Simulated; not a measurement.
Single-point calculation, with input and output: Eu

- system: Eu (1 atom in the cell)
- method: DFT, PBE, PAW with the program's default frozen-core files, scalar-relativistic, spin-polarised

Its volume is 0.49 times that of the source entry. It belongs to a series of runs on one base structure; here: volume scaled by 0.49, to set the pressure. Figures and captions count atoms from 1; the log counts them from 0 in places.

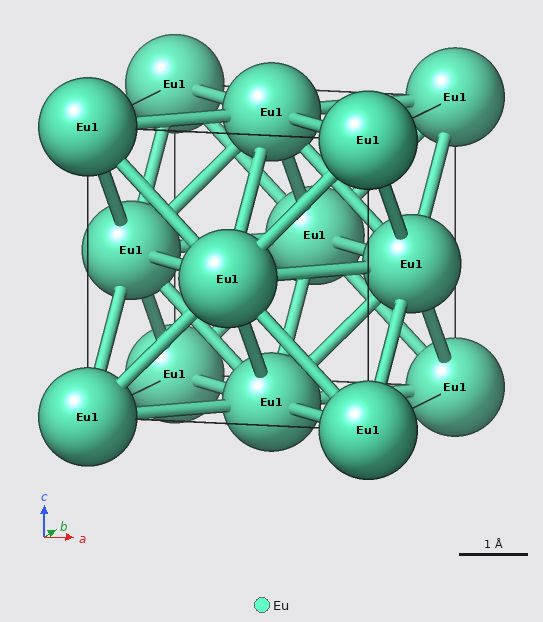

The structure as given in the input (ball-and-stick view of the cell 4 times as large as that of the calculation, set on its symmetry axes, seen slightly off an axis; atoms are numbered from 1 in the order of the input). An atom can appear more than once, as a periodic image. Near neighbours in the periodic cell (some may lie outside the picture): Eu has 12 Eu at 3.06 Å.

## Input file
```yaml
crystal:
  lattice:
    - [0.0, 2.1660429967, 2.1660429967]
    - [2.1660429967, 0.0, 2.1660429967]
    - [2.1660429967, 2.1660429967, 0.0]
  atoms:
    - { symbol: Eu, position: [0.0, 0.0, 0.0], spin: 7.0 }
magnetization:
  spin_polarized: true
kpoints:
  mp_grid: { grid: [15, 15, 15] }
scf:
  occupations: { method: fermi_dirac, width: 0.08 }
hamiltonian:
  xc: pbe
  pseudopotentials: { kind: paw }
output:
  forces: true
  stress: true
  eigenvalues: true
```

Launch command:
```bash
dft run input.yaml --threads 2 --pin off --max-ram 7168MiB --backend cpu --events-out ev --progress --plain --runs-dir out
```

## Output
```
Engine: dft, aarch64-unknown-linux-gnu
Pseudopotentials: kind: paw
Pseudopotential: Eu, paw, valence charge 17, recommended cutoff 420 eV (normal), Eu.paw
Functional definition: PBE
  parameter kappa = 0.804
  parameter beta = 0.06672455060314922
  exchange = pbe_x(kappa = kappa, mu = beta*pi^2/3)
  correlation = pbe_c(beta = beta)
Crystal: 1 atoms, lattice volume = 20.325 Å³
Basis set: ecut = 420 eV, 411 PW (Γ), exchange–correlation on 48×48×48 points (8 copies of the dense FFT grid, shifted against one another)
Bands: 16, of which v1, the nominal top of the filled ones, is band 9 counted from 1 (8 counted from 0)
Symmetry: 48 space group operations
Space group: Fm-3m (ITA 225), of the structure as read, at distance tolerance 2.7e-5 Å
Magnetic group: BNS 225.116 (UNI 1618), of the structure as read, at distance tolerance 2.7e-5 Å
k-points: 120 of 3375
Non-local potential: Eu, projectors of the file, l = 0: 3, l = 1: 2, l = 2: 2, l = 3: 3
PAW form: soft (Blöchl's): semilocal exchange-correlation on the pseudo side does not see the compensation charge
PAW one-centre angular grid: Eu, 590 points (default); XC on 64 Gauss nodes
Initial density: superposition of atomic densities (chi_scale 0.1, normalization cell)
Starting moments: Σ|m| = 7 μB on 1 of 1 site
Initial wavefunctions: pseudopotential atomic-orbital guess
Functional: x = pbe(κ = 0.804, μ = 0.2195149727645171), c = pbe(β = 0.06672455060314922)
iter 1 solved again at ethr=2.16e-3 eV; its pass at ethr=3.10e-3 eV (dr2=3.67e-1 eV) is discarded
SCF iter   1: F=—  HF=-8764.946381 eV  |F-HF|=—  |Δ(HF+E_count)|=         —  Δρ=3.08e-2 (↑2.80e-2 ↓3.08e-2)  dr2=3.66e-1  dr2_m=6.69e-2  M=6.791 μB ∫|m|=6.791 μB  β_m=0.30  ethr=2.16e-3  ⟨swp⟩=1.0  Hψ=22902  notcnv=0
Mixer restart at iter 1: flushing history
preconditioner: auto → none  [metal: Δε(μ)=0.017 eV  Ē_g=12.437 eV  σ=0.080 eV  W_gap=0.05  n_scr=8 (ndim 8)  ℏωp=31.9 eV  f_vac=0.000  D(μ)=2.93/eV (n_scr^D=58)  sad-step TF]
SCF iter   2: F=—  HF=-8764.940074 eV  |F-HF|=—  |Δ(HF+E_count)|=   6.31e-3  Δρ=2.28e-2 (↑1.60e-2 ↓2.28e-2)  dr2=1.08e-1  dr2_m=4.63e-2  M=6.819 μB ∫|m|=6.819 μB  β_m=0.48  ethr=2.15e-3  ⟨swp⟩=2.1  Hψ=5618  notcnv=0
SCF iter   3: F=—  HF=-8765.006317 eV  |F-HF|=—  |Δ(HF+E_count)|=   6.62e-2  Δρ=1.19e-2 (↑1.19e-2 ↓8.08e-3)  dr2=1.78e-3  dr2_m=1.77e-2  M=6.855 μB ∫|m|=6.855 μB  β_m=0.67  ethr=6.34e-4  ⟨swp⟩=3.0  Hψ=8292  notcnv=0
SCF iter   4: F=—  HF=-8765.077010 eV  |F-HF|=—  |Δ(HF+E_count)|=   7.07e-2  Δρ=1.37e-2 (↑1.37e-2 ↓2.33e-3)  dr2=1.94e-2  dr2_m=1.14e-2  M=6.895 μB ∫|m|=6.895 μB  β_m=0.67  ethr=1.05e-5  ⟨swp⟩=2.2  Hψ=7714  notcnv=0
SCF iter   5: F=—  HF=-8765.153210 eV  |F-HF|=—  |Δ(HF+E_count)|=   7.62e-2  Δρ=2.44e-3 (↑2.44e-3 ↓1.51e-3)  dr2=2.29e-4  dr2_m=5.31e-4  M=6.946 μB ∫|m|=6.946 μB  β_m=0.77  ethr=1.05e-5  ⟨swp⟩=3.9  Hψ=11603  notcnv=0
SCF iter   6: F=—  HF=-8765.163775 eV  |F-HF|=—  |Δ(HF+E_count)|=   1.06e-2  Δρ=2.10e-3 (↑2.10e-3 ↓5.15e-4)  dr2=6.17e-4  dr2_m=2.40e-4  M=6.974 μB ∫|m|=6.974 μB  β_m=0.89  ethr=1.35e-6  ⟨swp⟩=2.2  Hψ=8356  notcnv=0
SCF iter   7: F=—  HF=-8765.166168 eV  |F-HF|=—  |Δ(HF+E_count)|=   2.39e-3  Δρ=3.09e-4 (↑3.09e-4 ↓1.44e-4)  dr2=1.34e-5  dr2_m=6.83e-6  M=6.992 μB ∫|m|=6.992 μB  β_m=0.94  ethr=1.35e-6  ⟨swp⟩=2.9  Hψ=8076  notcnv=0
SCF iter   8: F=—  HF=-8765.166788 eV  |F-HF|=—  |Δ(HF+E_count)|=   6.21e-4  Δρ=6.61e-5 (↑6.61e-5 ↓3.17e-5)  dr2=3.75e-7  dr2_m=3.74e-7  M=6.997 μB ∫|m|=6.997 μB  β_m=0.97  ethr=7.90e-8  ⟨swp⟩=2.5  Hψ=6702  notcnv=0
SCF iter   9: F=—  HF=-8765.166790 eV  |F-HF|=—  |Δ(HF+E_count)|=   2.03e-6  Δρ=1.22e-5 (↑1.22e-5 ↓5.96e-6)  dr2=1.69e-8  dr2_m=1.05e-8  M=6.998 μB ∫|m|=6.998 μB  β_m=0.99  ethr=2.21e-9  ⟨swp⟩=2.3  Hψ=6159  notcnv=0
iter 10 met the thresholds in force, and the SCF goes on: an eigenvalue changes by 0.79 meV, over its tolerance of 0.50 meV (output.eigenvalues, Limitations)
SCF iter  10: F=-8765.166791 eV  HF=-8765.166791 eV  |F-HF|=2.06e-8  |Δ(HF+E_count)|=   9.81e-8  Δρ=1.22e-5 (↑1.22e-5 ↓1.32e-6)  dr2=2.28e-8  dr2_m=6.85e-9  M=6.998 μB ∫|m|=6.998 μB  β_m=0.99  ethr=9.91e-11  ⟨swp⟩=3.9  Hψ=17658  notcnv=0
SCF iter  11: F=-8765.166791 eV  HF=-8765.166791 eV  |F-HF|=3.75e-10  |Δ(HF+E_count)|=   1.92e-9  Δρ=1.65e-6 (↑1.65e-6 ↓2.99e-7)  dr2=3.87e-10  dr2_m=1.39e-10  M=6.998 μB ∫|m|=6.998 μB  ethr=9.91e-11  ⟨swp⟩=2.6  Hψ=11130  notcnv=0
SCF 1 converged in 11 iterations: F = -8765.166791 eV  dr2 = 3.87e-10
  greatest PAW one-centre occupation: 1.001 electrons in one spin orbital (limit 2), on the Eu atom at site 0 (counted from 0), in its partial waves of l = 0
```

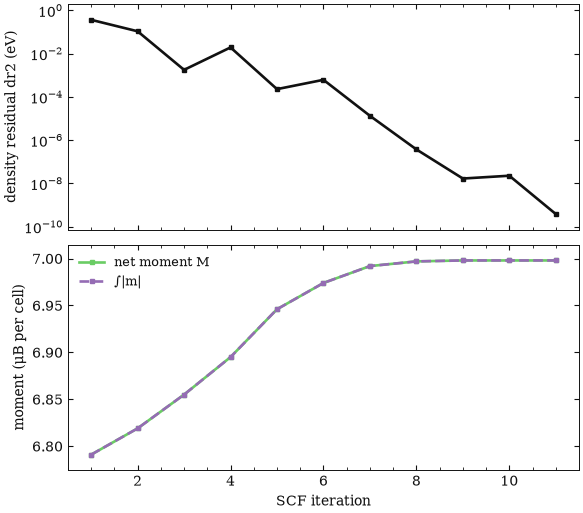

Convergence of the self-consistent field: density residual dr2 and magnetic moment against the SCF iteration. The residual falls unevenly and jumps up by a factor of two or more 2 times on the way down. The net moment goes from 6.8 to 7.0 μB per cell.

```
SCF converged after 11 iterations
an eigenvalue changed by more than its tolerance at an iteration that met the thresholds in force, so the SCF went on 1 time: the last check found none over its tolerance
Magnetization: 6.9977 μB (11.9989 up, 5.0011 down)
Absolute magnetization: 6.9977 μB (∫|ρ↑−ρ↓|, with the PAW one-centre terms)
Spin contamination: 0.0225 ħ² per cell (⟨S²⟩ above its minimum at these occupations)
Per-site moments (μB) at R_I (Å): [(6.740285606635992, 1.2635895453292654)]
Free energy (F): -8765.166791 eV
Harris-Foulkes:  -8765.166791 eV  (|F-HF|=3.75e-10)
Internal energy: -8765.131532 eV  (E = F + TS)
E sigma→0 (E₀):  -8765.149162 eV
Entropy (-TS):   -0.035258 eV (-35.258 meV/atom)
Fermi energy:    20.364550 eV
--- Per-component energies (eV) ---
  E_band       = 144.583546
  E_kinetic    = 370.616831
  E_local      = -1391.181542  (includes V_loc(G=0)·N_el)
  E_nonlocal   = 455.188723
  E_hartree    = 566.012821
  E_xc         = -185.609806
  E_vxc        = -214.096696  (∫ρ·V_xc dr)
  E_paw        = -6377.998644  (= ΣΔE_a)
  E_vpaw       = -207.970342  (= ΣTr[D̂ρ^β])
  E_aug_tail   = -0.000000  (compensation charges beyond the density's cutoff)
  E_ewald      = -2202.159916
  E_smearing   = -0.035258  (= −TS)
  E_closure    = 0.000000  (closes the sum)
  Σ components = -8765.166791   (vs F -8765.166791, Δ=0.00e0)
--- Forces (eV/Å), atoms counted from 1 ---
  atom   1  Eu     0.00000000     0.00000000    -0.00000000
  max |Σ_I F_I| component: 3.08e-32 eV/Å
--- Stress (GPa, compression-positive) ---
       33.665388       0.000000       0.000000
       -0.000000      33.665388      -0.000000
       -0.000000       0.000000      33.665388
  P = ⅓ Tr σ = 33.6654 GPa (336.654 kbar)
--- Band table (eV; the first three rows and the last of 240) ---
  k-point 0 ↑: bands = ["-21.4281", "1.6772", "1.6772", "1.6772", "16.1101", "19.0117", "19.5003", "19.5003", "19.5003", "20.0497", "20.0497", "20.0497", "22.4973", "22.4973", "22.4973", "26.6616"]
  k-point 1 ↑: bands = ["-21.4046", "1.4944", "1.6579", "1.6579", "16.3588", "18.9932", "19.4875", "19.5102", "19.5102", "20.0002", "20.0002", "20.0505", "22.3959", "22.6431", "22.6431", "26.5273"]
  k-point 2 ↑: bands = ["-21.3373", "1.0032", "1.6038", "1.6038", "16.9964", "18.9663", "19.4512", "19.5390", "19.5390", "19.8899", "19.8899", "20.0530", "22.1952", "22.9716", "22.9716", "26.2759"]
  k-point 119 ↓: bands = ["-17.6076", "1.4502", "1.6104", "2.6410", "19.8474", "22.0693", "22.7719", "23.3366", "24.2615", "24.2802", "24.5946", "24.7000", "24.8462", "25.0929", "27.2049", "32.5849"]
```

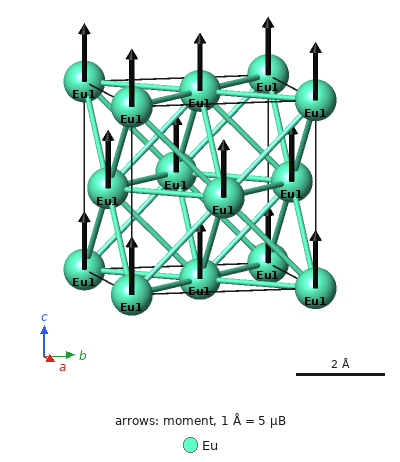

Magnetic moments of the sites as black arrows (ball-and-stick view of the cell 4 times as large as that of the calculation, set on its symmetry axes, seen slightly off an axis; atoms are numbered from 1 in the order of the input); small moments hardly show. The run is collinear, so the axis drawn is arbitrary. Site moments: Eu1 (6.74 μB). They are counted near the atoms and needn't add up to the moment of the cell.

## Key numbers

```json
{"quantity": "outcome", "value": "converged"}
{"quantity": "space group (tolerance 0.01 Å)", "value": "Fm-3m (225)"}
{"quantity": "electrons treated", "value": "17"}
{"quantity": "free energy", "value": "−8765.1668 eV"}
{"quantity": "Fermi energy", "value": "20.365 eV"}
{"quantity": "net moment of the cell", "value": "7.00 μB"}
{"quantity": "integrated absolute moment", "value": "7.00 μB"}
{"quantity": "pressure", "value": "33.67 GPa"}
{"quantity": "largest force (length of the vector)", "value": "under 0.001 eV/Å"}
{"quantity": "hardware", "value": "2 threads of Arm Neoverse V2, 112 GiB of memory available, shared host"}
{"quantity": "wall time", "value": "5.4 s (CPU time 9.8 s)"}
{"quantity": "peak memory", "value": "0.37 GiB"}
```

## Remarks

The cell is under a pressure of 34 GPa at this level, so it is not at its equilibrium volume.
